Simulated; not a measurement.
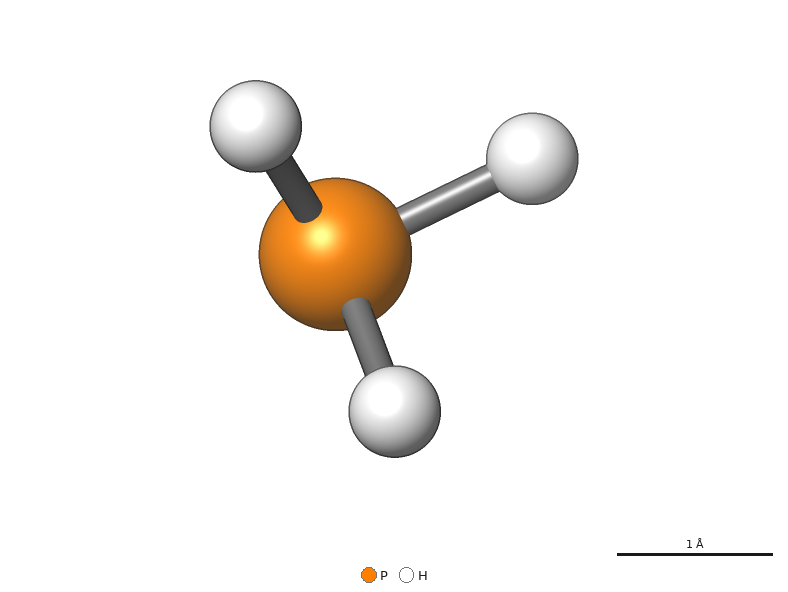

(Drawn from a calculation with the program.)

Ball-and-stick drawing of a structure.

Describe the molecule.

It has 4 atoms: 1 phosphorus and 3 hydrogen (PH3). This geometry has C3v symmetry. Coordination: 1 P trigonal pyramidal.

Timing: the PBE0-D4/def2-TZVP relaxation behind this (4 atoms in its input) needed 1.3 s of wall time on 2 threads of Arm Neoverse V2. The host was shared with other jobs. The program was a development build.
